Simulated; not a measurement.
## SnClF2: geometry relaxation

The run: geometry relaxation of SnClF2, multiplicity 2. Method and program: B3LYP/def2-SVP, UKS, core potentials def2-SVP.

Figures and captions count atoms from 1; the log counts them from 0 in places.

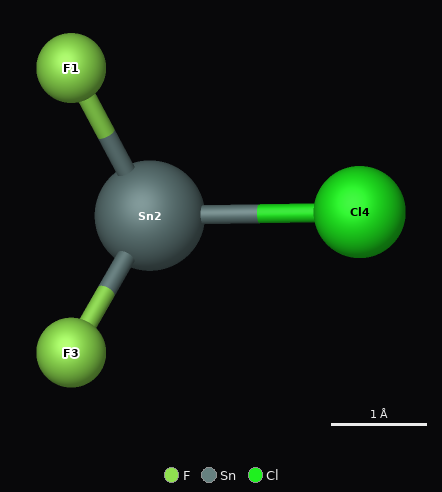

*The structure as given in the input (ball-and-stick view, seen on its broad side; atoms are numbered from 1 in the order of the input). Sticks mark near contacts.*

Bond lengths as drawn: Cl–Sn 2.27 Å and F–Sn 1.89 Å.

**The input**
```yaml
basis:
  gaussian:
    orbitals: def2-SVP
crystal:
  periodic: [false, false, false]
  atoms:
    - symbol: F
      position_ang: [-0.136000, -0.318500, 1.871500]
    - symbol: Sn
      position_ang: [0.031600, -0.036600, 0.013600]
    - symbol: F
      position_ang: [1.509000, -1.080200, -0.523100]
    - symbol: Cl
      position_ang: [0.483000, 2.154700, -0.373400]
relax: {}
magnetization:
  spin_polarized: true
  initial_magnetization: 1
hamiltonian:
  xc: {name: B3LYP}
total_charge: 0
```

Command:
```bash
dft run molecule.yaml --threads 1 --pin off --max-ram 3480MiB --events-out events.jsonl --progress --plain --runs-dir runs
```

**Log**
```
The last accepted step is kept in runs//last_step.txt (removed where the run ends without a failure and the disk answers)
Functional definition: B3LYP
  name "B3LYP"
  parameter a0 = 0.2
  parameter ax = 0.72
  parameter ac = 0.81
  exchange = (1 - a0 - ax)*slater_x + ax*b88_x + a0*exact_x
  correlation = (1 - ac)*vwn_rpa_c + ac*lyp_c
822 factors; integrals over basis functions are off by at most 2.2e-4 eV
mean field evaluation 1: about -23778.6868 eV, gradient 3.6e1 eV
mean field evaluation 2: about -23758.3898 eV, gradient 8.5e1 eV
mean field evaluation 4: about -23783.2881 eV, gradient 3.8e0 eV
mean field evaluation 8: about -23783.3962 eV, gradient 4.7e-2 eV
mean field evaluation 16: about -23783.3963 eV, gradient 4.0e-5 eV
mean field -23783.39625911 eV, -874.0236915573 hartree, gradient 4.0e-5 eV, S^2 0.752487; 0 other end points of the search recorded, 0 dependent functions left out
the calculation of the forces begins
reference -23783.39646626 eV, -874.0236991698 hartree; 29, 28 occupied and 43, 44 virtual orbitals, 822 factors
relax step   1: F+E_penalty+E_count = -23783.39625911 eV  Δ(F+E_penalty+E_count) = +0.000e0 eV  max|allowed force component| = 1.750e0 eV/Å  Δτ_max = 0.0000 Å  (29 SCF iters, accepted)
these checks for a lower state are left out or cut short: starts, cluster_reference, orbital_swaps, neighbouring_geometries, increment
822 factors; integrals over basis functions are off by at most 2.6e-4 eV
mean field -23783.59381798 eV, -874.0309517120 hartree, gradient 1.7e-5 eV, S^2 0.753659; 0 other end points of the search recorded, 0 dependent functions left out
the calculation of the forces begins
reference -23783.59402635 eV, -874.0309593695 hartree; 29, 28 occupied and 43, 44 virtual orbitals, 822 factors
relax step   2: F+E_penalty+E_count = -23783.59381798 eV  Δ(F+E_penalty+E_count) = -1.976e-1 eV  max|allowed force component| = 2.268e-1 eV/Å  Δτ_max = 0.0774 Å  (33 SCF iters, accepted)
these checks for a lower state are left out or cut short: starts, cluster_reference, orbital_swaps, neighbouring_geometries, increment
822 factors; integrals over basis functions are off by at most 2.6e-4 eV
mean field -23783.59658193 eV, -874.0310532851 hartree, gradient 1.6e-5 eV, S^2 0.753684; 0 other end points of the search recorded, 0 dependent functions left out
the calculation of the forces begins
reference -23783.59679074 eV, -874.0310609587 hartree; 29, 28 occupied and 43, 44 virtual orbitals, 822 factors
relax step   3: F+E_penalty+E_count = -23783.59658193 eV  Δ(F+E_penalty+E_count) = -2.764e-3 eV  max|allowed force component| = 1.378e-2 eV/Å  Δτ_max = 0.0202 Å  (33 SCF iters, accepted)
these checks for a lower state are left out or cut short: starts, cluster_reference, orbital_swaps, neighbouring_geometries, increment
822 factors; integrals over basis functions are off by at most 2.6e-4 eV
mean field evaluation 32: about -23783.5651 eV, gradient 1.3e-1 eV
mean field -23783.59659777 eV, -874.0310538674 hartree, gradient 5.9e-5 eV, S^2 0.753685; 0 other end points of the search recorded, 0 dependent functions left out
the calculation of the forces begins
reference -23783.59680655 eV, -874.0310615398 hartree; 29, 28 occupied and 43, 44 virtual orbitals, 822 factors
relax step   4: F+E_penalty+E_count = -23783.59659777 eV  Δ(F+E_penalty+E_count) = -1.585e-5 eV  max|allowed force component| = 6.692e-4 eV/Å  Δτ_max = 0.0012 Å  (24 SCF iters, accepted)
```

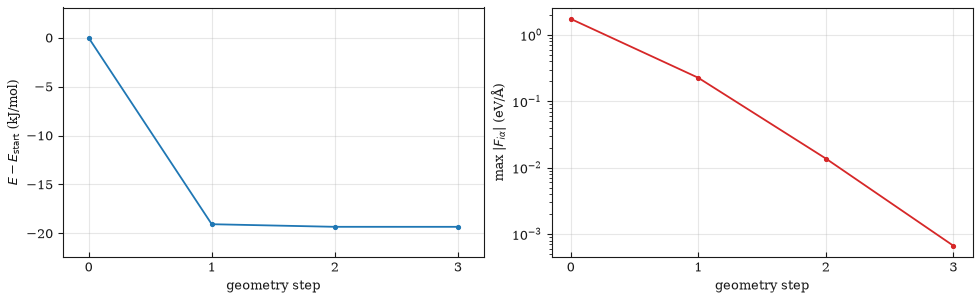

*Progress of the relaxation, step by step (the first geometry is step 0 here and step 1 in the log).*

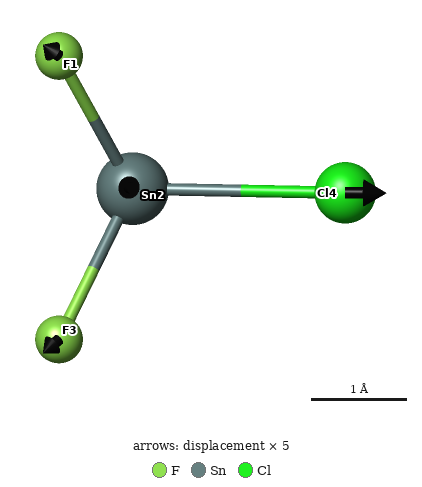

*The starting structure with the displacements as black arrows, magnified 5 times (ball-and-stick view, seen on its broad side). The two geometries are laid on each other by the best rigid fit.*

The largest move after the best rigid fit is that of Cl4, 0.088 Å. Largest moves by element: Cl 0.088 Å, Sn 0.057 Å, F 0.049 Å. Among the contacts that change: Sn2–Cl4 2.271 → 2.386 Å, F1–Sn2 1.887 → 1.949 Å. Among the angles that change: F1–Sn2–F3 105.5° → 103.3°. The energy falls by 19.3 kJ/mol in 3 geometry steps. Largest force component: 1.8 eV/Å at the start, 0.00067 eV/Å at the end. (Atoms are counted from 1 in the order of the input.)

```
822 factors; integrals over basis functions are off by at most 2.6e-4 eV
mean field -23783.59659777 eV, -874.0310538674 hartree, gradient 5.9e-5 eV, S^2 0.753685; 1 other end points of the search recorded, 0 dependent functions left out
the calculation of the forces begins
reference -23783.59680655 eV, -874.0310615398 hartree; 29, 28 occupied and 43, 44 virtual orbitals, 822 factors
Total energy: -23783.59680655 eV, -874.0310615398 hartree
Atom 0 at    -0.132627    -0.342207     1.914792 Å, force    -0.000168     0.000163     0.000156 eV/Å
Atom 1 at    -0.013944    -0.060404    -0.010178 Å, force     0.000157     0.000471    -0.000045 eV/Å
Atom 2 at     1.541524    -1.117408    -0.522301 Å, force     0.000111     0.000035    -0.000254 eV/Å
Atom 3 at     0.492646     2.239418    -0.393714 Å, force    -0.000100    -0.000669     0.000143 eV/Å
Dipole moment:    -0.483522    -0.005865    -0.330288 e Å
```

**Trajectory as extended XYZ (Å, eV, eV/Å), 4 frames, from step=1 to step=4**
```
4
Properties=species:S:1:pos:R:3:forces:R:3 step=1 energy=-23783.39626
F    -0.1360   -0.3185    1.8715   -0.0477  -0.2422   1.6906
Sn    0.0316   -0.0366    0.0136   -1.7505  -0.5470  -1.0326
F     1.5090   -1.0802   -0.5231    1.3869  -0.9058  -0.4014
Cl    0.4830    2.1547   -0.3734    0.4113   1.6950  -0.2566
4
Properties=species:S:1:pos:R:3:forces:R:3 step=2 energy=-23783.59382
F    -0.1266   -0.3316    1.9080   -0.0282  -0.0488   0.1545
Sn   -0.0264   -0.0745   -0.0142   -0.0376   0.2268  -0.0988
F     1.5409   -1.1038   -0.5195    0.1094  -0.1124  -0.0466
Cl    0.4997    2.2293   -0.3856   -0.0436  -0.0656  -0.0091
4
Properties=species:S:1:pos:R:3:forces:R:3 step=3 energy=-23783.59658
F    -0.1329   -0.3429    1.9146    0.0010  -0.0007   0.0138
Sn   -0.0129   -0.0602   -0.0096   -0.0135   0.0131  -0.0135
F     1.5411   -1.1180   -0.5222    0.0121  -0.0059  -0.0026
Cl    0.4923    2.2404   -0.3943    0.0003  -0.0065   0.0023
4
Properties=species:S:1:pos:R:3:forces:R:3 step=4 energy=-23783.59660
F    -0.1326   -0.3422    1.9148   -0.0002   0.0002   0.0002
Sn   -0.0139   -0.0604   -0.0102    0.0002   0.0005   0.0000
F     1.5415   -1.1174   -0.5223    0.0001   0.0000  -0.0003
Cl    0.4926    2.2394   -0.3937   -0.0001  -0.0007   0.0001
```

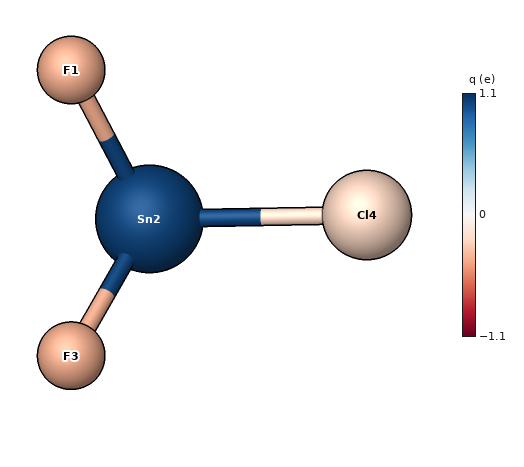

*Mulliken charges, as the colour of each atom (ball-and-stick view, seen on its broad side; atoms are numbered from 1 in the order of the input).*

By element: F −0.39, Sn +1.01 and Cl −0.22 e.

**Results in brief**

| quantity | value |
| --- | --- |
| outcome | converged |
| total energy | −874.031062 hartree |
| basis functions | 72 |
| largest force | 0.001 eV/Å |
| ⟨S²⟩ | 0.754 |
| SCF solution under orbital rotations | stable |
| dipole moment | 2.81 D |
| hardware | 1 thread of Intel Xeon @ 2.50GHz (Skylake/Cascade Lake), 128 GiB of memory available, shared host |
| wall time | 24 s |
| peak memory | 0.23 GiB |
